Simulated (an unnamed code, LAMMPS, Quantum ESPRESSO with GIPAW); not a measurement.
# NMR parameters of a model of aluminosilicate glass, Si4Al6Ca4O21, part 2 of 3

LAMMPS, the unnamed code and Quantum ESPRESSO with GIPAW; PBE.

So far: Making the glass; DFT relaxation.

## Step 2: DFT relaxation (continued)

Level of this step: DFT, PBE, plane-wave PAW, default files, scalar-relativistic, relaxation (unnamed code).

The steps of the relaxation:

| step | energy less that of the first step (eV) | largest force component (eV/Å) | pressure (GPa) | volume (Å³) |
| --- | --- | --- | --- | --- |
| 1 | 0.0000 | 3.2582 | 9.47 | 434.98 |
| 2 | -1.6833 | 1.6415 | 4.83 | 442.51 |
| 3 | -2.4963 | 0.5523 | 0.40 | 451.43 |
| 4 | -2.3035 | 1.0927 | -0.28 | 455.00 |
| 5 | -2.6388 | 0.2116 | -0.02 | 453.03 |
| 6 | -2.6675 | 0.0619 | 0.01 | 452.95 |
| 7 | -2.6602 | 0.1877 | -0.03 | 453.98 |
| 8 | -2.6694 | 0.0383 | -0.02 | 453.78 |
| 9* | -2.7708 | 0.0384 | 0.34 | 453.78 |

Relaxation steps marked * repeat the geometry before them on a plane-wave basis chosen anew for their cell, so energy and pressure can jump there. Relaxation steps 4, 7 were tried and not accepted.

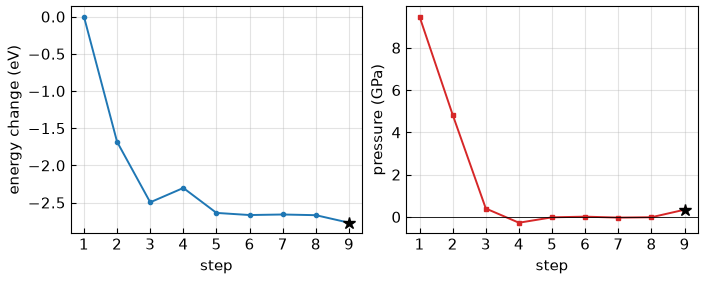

Energy and pressure along the relaxation. Stars mark steps on a basis chosen anew.

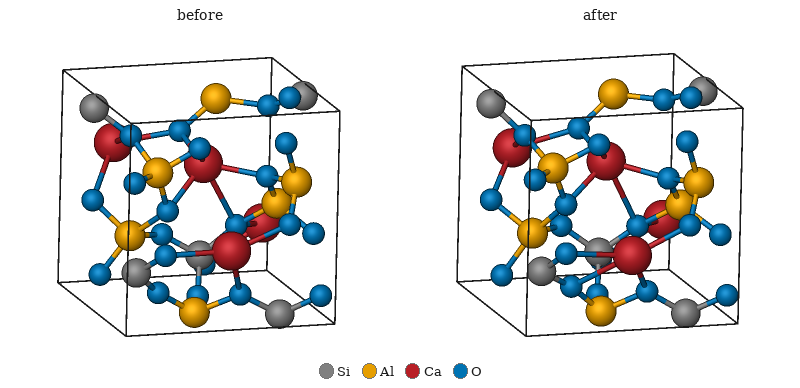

The structure before and after the relaxation, drawn at the same scale.

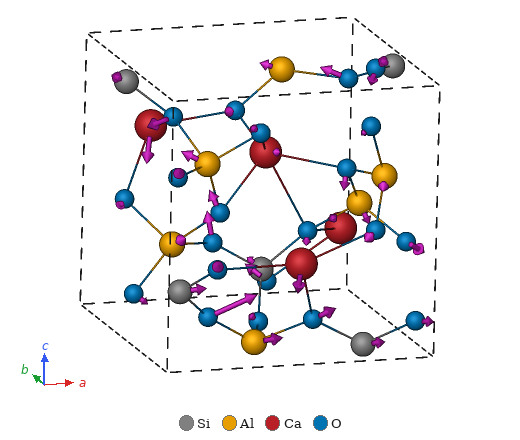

Displacements in the relaxation, exaggerated, measured against the changing cell; the longest in the cell stands for 0.50 Å. Some periodic images of atoms are drawn too.

| cell as run | before | after | change |
| --- | --- | --- | --- |
| a (Å) | 7.577 | 7.684 | +1.4 % |
| b (Å) | 7.577 | 7.684 | +1.4 % |
| c (Å) | 7.577 | 7.684 | +1.4 % |
| volume (Å³/atom) | 12.43 | 12.97 | +4.3 % |

The atoms that moved most (Å, as changes of fractional coordinates times the final cell):

```
atom      dx      dy      dz  length
 O17   0.389  -0.200   0.234   0.496
Ca14  -0.088  -0.189  -0.234   0.313
 O31  -0.153   0.204  -0.131   0.286
 O19   0.193   0.118  -0.132   0.262
 O20  -0.039   0.041   0.252   0.258
 O33  -0.216   0.056   0.090   0.241
Ca12   0.003   0.068  -0.217   0.228
 Al6   0.216   0.016   0.015   0.217
```

The relaxed structure:

```cif
data_structure
_symmetry_space_group_name_H-M 'P 1'
_symmetry_Int_Tables_number 1
_cell_length_a 7.6845
_cell_length_b 7.6845
_cell_length_c 7.6845
_cell_angle_alpha 90.000
_cell_angle_beta 90.000
_cell_angle_gamma 90.000
_cell_volume 453.78
loop_
_atom_site_label
_atom_site_type_symbol
_atom_site_fract_x
_atom_site_fract_y
_atom_site_fract_z
_atom_site_occupancy
Si1 Si 0.54886 0.64359 0.19522 1
Si2 Si 0.99172 0.55040 0.93981 1
Si3 Si 0.11829 0.15763 0.25436 1
Si4 Si 0.81248 0.17917 0.01425 1
Al5 Al 0.21203 0.30978 0.68963 1
Al6 Al 0.45129 0.29888 0.01507 1
Al7 Al 0.66390 0.83498 0.87401 1
Al8 Al 0.87297 0.47146 0.43950 1
Al9 Al 0.19622 0.53275 0.33230 1
Al10 Al 0.84326 0.13276 0.63009 1
Ca11 Ca 0.52889 0.51000 0.65346 1
Ca12 Ca 0.50174 0.02526 0.33923 1
Ca13 Ca 0.90864 0.82774 0.28010 1
Ca14 Ca 0.19270 0.83828 0.65112 1
O15 O 0.75824 0.05568 0.84435 1
O16 O 0.17999 0.99695 0.37351 1
O17 O 0.28654 0.23473 0.15533 1
O18 O 0.03211 0.63904 0.46987 1
O19 O 0.01702 0.32968 0.32904 1
O20 O 0.38106 0.68490 0.31807 1
O21 O 0.97037 0.07391 0.11519 1
O22 O 0.30547 0.39517 0.49346 1
O23 O 0.50436 0.51819 0.03345 1
O24 O 0.87632 0.37014 0.96222 1
O25 O 0.77179 0.35070 0.59908 1
O26 O 0.41022 0.26150 0.79803 1
O27 O 0.06844 0.13014 0.68791 1
O28 O 0.63153 0.19412 0.12267 1
O29 O 0.08052 0.60635 0.12517 1
O30 O 0.48819 0.79149 0.73683 1
O31 O 0.14043 0.50815 0.79519 1
O32 O 0.70773 0.58010 0.32414 1
O33 O 0.85928 0.70376 0.86878 1
O34 O 0.61971 0.83012 0.11070 1
O35 O 0.76053 0.99543 0.47158 1
```

## Step 3: Field gradients

Nuclei with spin above ½ feel the field gradient, which sets the width and offset of their lines. It is a ground-state property, so one SCF run gives it.

This step: DFT, PBE, plane waves, default PAW files, scalar-relativistic, field gradients, on the relaxed atoms.

Contents of input.yaml:

```yaml
crystal:
  lattice:
    - [7.68449567, 0.0, 0.0]
    - [0.0, 7.68449567, 0.0]
    - [0.0, 0.0, 7.68449567]
  atoms:
    - { symbol: Si, position: [0.54885613, 0.64359339, 0.19522205] }
    - { symbol: Si, position: [0.99172326, 0.55039899, 0.9398144] }
[... 27 atom lines left out ...]
    - { symbol: O, position: [0.48819201, 0.79149487, 0.73683064] }
    - { symbol: O, position: [0.14043285, 0.50815463, 0.79519324] }
    - { symbol: O, position: [0.70773001, 0.58010044, 0.32414453] }
    - { symbol: O, position: [0.85927561, 0.70376259, 0.86878433] }
    - { symbol: O, position: [0.61971296, 0.83012343, 0.11070201] }
    - { symbol: O, position: [0.76052778, -0.00457033, 0.47157687] }
  symmetry: { detect: false }
kpoints:
  mp_grid: { grid: [2, 2, 2] }
scf:
  occupations: { method: fixed }
hamiltonian:
  xc: pbe
  pseudopotentials: { kind: paw, frozen_core: stored }
output:
  forces: true
  stress: true
  efg: { quadrupole_moments_barn: { Al: 0.1466, Ca: -0.0408, O: -0.02558 } }
```

Command:

```console
> dft run input.yaml --threads 2 --pin off --max-ram 5120MiB --backend cpu --events-out ev --progress --plain --runs-dir out
```

Numbers of over 12 decimals in the logs are rounded to 6 here.

What it wrote:

```text
[... set-up, SCF cycles and energies left out ...]
--- PAW observables at the nuclei: V_zz in 10²¹ V/m², potentials from the cell's mean, atoms counted from 1 ---
  atom   1  Si V_zz =    +1.695486   η = 0.8575   by run symmetry: not_imposed
            electrostatic potential = -1356.767617 V   contact ρ = none
  atom   2  Si V_zz =    +2.333185   η = 0.3958   by run symmetry: not_imposed
            electrostatic potential = -1356.682243 V   contact ρ = none
  atom   3  Si V_zz =    -3.234753   η = 0.9784   by run symmetry: not_imposed
            electrostatic potential = -1356.446728 V   contact ρ = none
  atom   4  Si V_zz =    +1.801330   η = 0.7831   by run symmetry: not_imposed
            electrostatic potential = -1355.979747 V   contact ρ = none
  atom   5  Al V_zz =    -2.082012   η = 0.4572   by run symmetry: not_imposed   C_q = -7.3803 MHz
            electrostatic potential = -1228.269181 V   contact ρ = none
  atom   6  Al V_zz =    +2.319106   η = 0.8252   by run symmetry: not_imposed   C_q = +8.2207 MHz
            electrostatic potential = -1228.092773 V   contact ρ = none
  atom   7  Al V_zz =    -3.654268   η = 0.0959   by run symmetry: not_imposed   C_q = -12.9535 MHz
            electrostatic potential = -1227.158508 V   contact ρ = none
  atom   8  Al V_zz =    -3.073808   η = 0.8870   by run symmetry: not_imposed   C_q = -10.8959 MHz
            electrostatic potential = -1227.751621 V   contact ρ = none
  atom   9  Al V_zz =    +2.780380   η = 0.6519   by run symmetry: not_imposed   C_q = +9.8558 MHz
            electrostatic potential = -1226.930001 V   contact ρ = none
  atom  10  Al V_zz =    +3.164400   η = 0.9027   by run symmetry: not_imposed   C_q = +11.2171 MHz
            electrostatic potential = -1228.159047 V   contact ρ = none
  atom  11  Ca V_zz =    -5.139693   η = 0.7791   by run symmetry: not_imposed   C_q = +5.0705 MHz
            electrostatic potential = -2213.974518 V   contact ρ = none
  atom  12  Ca V_zz =    -5.172224   η = 0.6610   by run symmetry: not_imposed   C_q = +5.1026 MHz
            electrostatic potential = -2213.007467 V   contact ρ = none
  atom  13  Ca V_zz =    -3.151888   η = 0.9381   by run symmetry: not_imposed   C_q = +3.1095 MHz
            electrostatic potential = -2214.242735 V   contact ρ = none
  atom  14  Ca V_zz =    +3.958318   η = 0.4215   by run symmetry: not_imposed   C_q = -3.9050 MHz
            electrostatic potential = -2212.687695 V   contact ρ = none
  atom  15  O  V_zz =    -7.975812   η = 0.5370   by run symmetry: not_imposed   C_q = +4.9332 MHz
            electrostatic potential = -620.043419 V   contact ρ = none
  atom  16  O  V_zz =    +5.469015   η = 0.6025   by run symmetry: not_imposed   C_q = -3.3827 MHz
            electrostatic potential = -621.391554 V   contact ρ = none
  atom  17  O  V_zz =    +6.630682   η = 0.1916   by run symmetry: not_imposed   C_q = -4.1012 MHz
            electrostatic potential = -620.717106 V   contact ρ = none
  atom  18  O  V_zz =    -4.521280   η = 0.5965   by run symmetry: not_imposed   C_q = +2.7965 MHz
            electrostatic potential = -621.516732 V   contact ρ = none
  atom  19  O  V_zz =    +7.354245   η = 0.6819   by run symmetry: not_imposed   C_q = -4.5488 MHz
            electrostatic potential = -620.572924 V   contact ρ = none
  atom  20  O  V_zz =    -6.451351   η = 0.7473   by run symmetry: not_imposed   C_q = +3.9903 MHz
            electrostatic potential = -621.056392 V   contact ρ = none
  atom  21  O  V_zz =    +8.335832   η = 0.3594   by run symmetry: not_imposed   C_q = -5.1559 MHz
            electrostatic potential = -619.932143 V   contact ρ = none
  atom  22  O  V_zz =    +4.011413   η = 0.3083   by run symmetry: not_imposed   C_q = -2.4811 MHz
            electrostatic potential = -622.033579 V   contact ρ = none
  atom  23  O  V_zz =    +6.207983   η = 0.7117   by run symmetry: not_imposed   C_q = -3.8398 MHz
            electrostatic potential = -621.137245 V   contact ρ = none
  atom  24  O  V_zz =   +10.531801   η = 0.0666   by run symmetry: not_imposed   C_q = -6.5141 MHz
            electrostatic potential = -620.522595 V   contact ρ = none
  atom  25  O  V_zz =    +4.026419   η = 0.7384   by run symmetry: not_imposed   C_q = -2.4904 MHz
[...]
atom  26  O  V_zz =    +3.631869   η = 0.3459   by run symmetry: not_imposed   C_q = -2.2464 MHz
[...]
atom  27  O  V_zz =    -4.947451   η = 0.7213   by run symmetry: not_imposed   C_q = +3.0601 MHz
[...]
atom  28  O  V_zz =    -5.979838   η = 0.9926   by run symmetry: not_imposed   C_q = +3.6987 MHz
            electrostatic potential = -620.689859 V   contact ρ = none
  atom  29  O  V_zz =    +7.729803   η = 0.3916   by run symmetry: not_imposed   C_q = -4.7811 MHz
            electrostatic potential = -621.335242 V   contact ρ = none
  atom  30  O  V_zz =    +4.536052   η = 0.2899   by run symmetry: not_imposed   C_q = -2.8056 MHz
            electrostatic potential = -622.211055 V   contact ρ = none
  atom  31  O  V_zz =    +6.455778   η = 0.8187   by run symmetry: not_imposed   C_q = -3.9930 MHz
            electrostatic potential = -621.376494 V   contact ρ = none
  atom  32  O  V_zz =    +7.214455   η = 0.0319   by run symmetry: not_imposed   C_q = -4.4623 MHz
            electrostatic potential = -620.611175 V   contact ρ = none
  atom  33  O  V_zz =    +8.120246   η = 0.1581   by run symmetry: not_imposed   C_q = -5.0225 MHz
            electrostatic potential = -621.005598 V   contact ρ = none
  atom  34  O  V_zz =    +5.381611   η = 0.6541   by run symmetry: not_imposed   C_q = -3.3286 MHz
            electrostatic potential = -620.568181 V   contact ρ = none
  atom  35  O  V_zz =    +2.661216   η = 0.3569   by run symmetry: not_imposed   C_q = -1.6460 MHz
            electrostatic potential = -622.375704 V   contact ρ = none
```

The job ended after 19 s (2 threads of Intel Xeon at 2.30GHz, shared host; peak memory 1.1 GiB; 29 s of CPU time).

The largest coupling is 13.0 MHz, on Al7 (Al[4]).

## Step 4: Ground state in pw.x

The magnetic response is built on the occupied wave functions of its own program, converged tightly since errors pass straight into the currents. One k-point at (¼, ¼, ¼) stands for the zone, which converges faster than Γ at the same cost.

A patched development version of Quantum ESPRESSO. The PAW files were made with ld1.x from the pslibrary 1.0.0 recipes, with GIPAW reconstruction switched on.

Contents of scf.in:

```
&control
  calculation = 'scf'
  prefix = 'x'
  outdir = './tmp/'
  pseudo_dir = './'
/
&system
  ibrav = 0
  nat = 35
  ntyp = 4
  ecutwfc = 50
  ecutrho = 330
  nbnd = 100
  nosym = .true.
/
&electrons
  conv_thr = 1.0d-09
  mixing_beta = 0.7
  electron_maxstep = 100
/
ATOMIC_SPECIES
  Si 28.085 Si.pbe-n-kjpaw_psl.1.0.0-gipaw.UPF
  Al 26.982 Al.pbe-n-kjpaw_psl.1.0.0-gipaw.UPF
  Ca 40.078 Ca.pbe-spn-kjpaw_psl.1.0.0-gipaw.UPF
  O 15.999 O.pbe-n-kjpaw_psl.1.0.0-gipaw.UPF
CELL_PARAMETERS angstrom
  7.68449567 0.00000000 -0.00000000
  0.00000000 7.68449567 0.00000000
  -0.00000000 0.00000000 7.68449567
ATOMIC_POSITIONS crystal
  Si 0.54885613 0.64359339 0.19522205
  Si 0.99172326 0.55039899 0.93981440
  Si 0.11828791 0.15763310 0.25435594
  Si 0.81248036 0.17916775 0.01424826
  Al 0.21203265 0.30978278 0.68962853
  Al 0.45129157 0.29888124 0.01507340
  Al 0.66389566 0.83497802 0.87401113
  Al 0.87297466 0.47146233 0.43949906
  Al 0.19621892 0.53275022 0.33230136
  Al 0.84326439 0.13275842 0.63008580
  Ca 0.52889130 0.51000492 0.65345588
  Ca 0.50174344 0.02525998 0.33922877
  Ca 0.90863525 0.82773556 0.28009704
  Ca 0.19270282 0.83828110 0.65111639
  O 0.75823579 0.05567939 0.84434553
  O 0.17998759 -0.00305203 0.37350858
  O 0.28654285 0.23472634 0.15532576
  O 0.03210962 0.63903673 0.46986948
  O 1.01702297 0.32967772 0.32903899
  O 0.38105769 0.68489637 0.31806643
  O 0.97036787 0.07390572 0.11519168
  O 0.30547395 0.39517251 0.49346443
  O 0.50436097 0.51818838 0.03344819
  O 0.87632095 0.37014129 0.96222359
  O 0.77179389 0.35069716 0.59908375
  O 0.41022153 0.26150222 0.79803102
  O 0.06843513 0.13013563 0.68790547
  O 0.63153384 0.19412248 0.12266530
  O 0.08052380 0.60634566 0.12517416
  O 0.48819201 0.79149487 0.73683064
  O 0.14043285 0.50815463 0.79519324
  O 0.70773001 0.58010044 0.32414453
  O 0.85927561 0.70376259 0.86878433
  O 0.61971296 0.83012343 0.11070201
  O 0.76052778 -0.00457033 0.47157687
K_POINTS crystal
  1
  0.25 0.25 0.25 1
```

Command:

```console
> mpirun -np 4 pw.x -in scf.in > scf.out
```

What it wrote:

```text
WARNING: with nosym the typed k points are used as they stand, and they do not fill a uniform mesh. If they are an irreducible set, use K_POINTS automatic, or type the whole mesh

     bravais-lattice index     =            0
     lattice parameter (alat)  =      14.5216  a.u.
     unit-cell volume          =    3062.2646 (a.u.)^3
     number of atoms/cell      =           35
     number of atomic types    =            4
     number of electrons       =       200.00
     number of Kohn-Sham states=          100
     kinetic-energy cutoff     =      50.0000  Ry
     charge density cutoff     =     330.0000  Ry
     scf convergence threshold =      1.0E-09
     mixing beta               =       0.7000
     number of iterations used =            8  plain     mixing
     Exchange-correlation= SLA-PW-PBX-PBC
                           (   1   4   3   4   0   0   0)
[...]
Si                4.00    28.08500     Si( 1.00)
     Al                3.00    26.98200     Al( 1.00)
     Ca               10.00    40.07800     Ca( 1.00)
     O                 6.00    15.99900     O ( 1.00)

     No symmetry found
[...]
number of k points=     1
[...]
Dense  grid:   309619 G-vectors     FFT dimensions: (  90,  90,  90)

     Smooth grid:   146173 G-vectors     FFT dimensions: (  72,  72,  72)

     Check: negative core charge=   -0.000003

     Initial potential from superposition of free atoms

     starting charge     199.9646, renormalised to     200.0000
     Starting wfcs are  156 randomized atomic wfcs

     Self-consistent Calculation

     iteration #  1     ecut=    50.00 Ry     beta= 0.70
     Davidson diagonalization with overlap
     ethr =  1.00E-02,  avg # of iterations =  2.0

     total energy              =   -1829.70608945 Ry
     estimated scf accuracy    <      11.54845360 Ry

     iteration #  2     ecut=    50.00 Ry     beta= 0.70
     Davidson diagonalization with overlap
     ethr =  5.77E-03,  avg # of iterations =  7.0

     total energy              =   -1835.26982024 Ry
     estimated scf accuracy    <      10.36315907 Ry

     iteration #  3     ecut=    50.00 Ry     beta= 0.70
     Davidson diagonalization with overlap
     ethr =  5.18E-03,  avg # of iterations =  2.0

     total energy              =   -1834.37238507 Ry
     estimated scf accuracy    <       2.64588705 Ry

     iteration #  4     ecut=    50.00 Ry     beta= 0.70
     Davidson diagonalization with overlap
     ethr =  1.32E-03,  avg # of iterations =  8.0

     total energy              =   -1838.60129286 Ry
     estimated scf accuracy    <       4.18762361 Ry

     iteration #  5     ecut=    50.00 Ry     beta= 0.70
     Davidson diagonalization with overlap
     ethr =  1.32E-03,  avg # of iterations =  1.0

     total energy              =   -1838.35001760 Ry
     estimated scf accuracy    <       4.34708087 Ry

     iteration #  6     ecut=    50.00 Ry     beta= 0.70
     Davidson diagonalization with overlap
     ethr =  1.32E-03,  avg # of iterations =  1.0

     total energy              =   -1837.15015986 Ry
     estimated scf accuracy    <       3.90764626 Ry

[...]
total energy              =   -1837.29237425 Ry
[...]
iteration # 39     ecut=    50.00 Ry     beta= 0.70
     Davidson diagonalization with overlap
     ethr =  1.63E-12,  avg # of iterations =  9.0

     total energy              =   -1837.29237425 Ry
     estimated scf accuracy    <          4.0E-09 Ry

     iteration # 40     ecut=    50.00 Ry     beta= 0.70
     Davidson diagonalization with overlap
     ethr =  1.63E-12,  avg # of iterations =  1.0

     total energy              =   -1837.29237425 Ry
     estimated scf accuracy    <          3.2E-09 Ry

     iteration # 41     ecut=    50.00 Ry     beta= 0.70
     Davidson diagonalization with overlap
     ethr =  1.62E-12,  avg # of iterations =  5.0

     End of self-consistent calculation
     [one-electron energies left out]

!    total energy              =   -1837.29237425 Ry
     total all-electron energy =    -13842.401189 Ry
     estimated scf accuracy    <          4.7E-10 Ry

     The total energy is the sum of the following terms:
     one-electron contribution =    -428.81744258 Ry
     hartree contribution      =     327.84174830 Ry
     xc contribution           =    -249.31174816 Ry
     ewald contribution        =    -695.55139905 Ry
     one-center paw contrib.   =    -791.45353276 Ry

     convergence has been achieved in  41 iterations
[...]
JOB DONE.
```

[end of part 2 of 3]

[Banner, clock, file and message-heading lines were taken out of the pw.x and gipaw.x logs.]

[Logs are printed without paths, hosts, clocks, repeated set-up lines and the standing remarks that a program may print on its own settings, such as how far it seeks lower states.]

[Hosts, paths, dates, database ids (printed as entryN), source tags and the programs' standing remarks are cut or masked in the printed files.]

[Where a shifted k mesh is named, it is that of the shielding runs; field gradients and relaxations by the unnamed code can have run on the unshifted mesh.]

[This study's Quantum ESPRESSO runs used a patched development version (8.0dev).]
